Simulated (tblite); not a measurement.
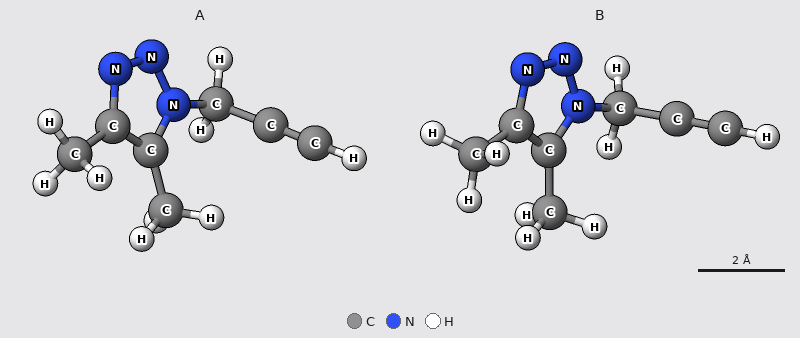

Two geometries of C₇H₉N₃, drawn at one scale. One is the start of a relaxation, the other its converged end. A ball-and-stick model, seen from a free direction.

All numbers below come from GFN2-xTB geometry optimisation, gas phase in tblite. 

### Which one is relaxed?

Structure A is the relaxed one. The largest moves after the best rigid fit, 0.72 Å, are those of H atoms. By element the largest moves are H 0.72 Å, C 0.43 Å, N 0.40 Å. Among the contacts that change: C–N 1.482 → 1.440 Å, C–H 1.123 → 1.086 Å, C–C 1.225 → 1.196 Å, C–C 1.510 → 1.481 Å. Bond angles that change, for instance: C–C–C 127.6° → 132.6°, N–C–C 128.6° → 123.7°, C–C–H 105.7° → 110.6°. Groups turn about C–C by about 50°, C–N by about 30°. The energy falls by 41.5 kJ/mol in 150 geometry steps.
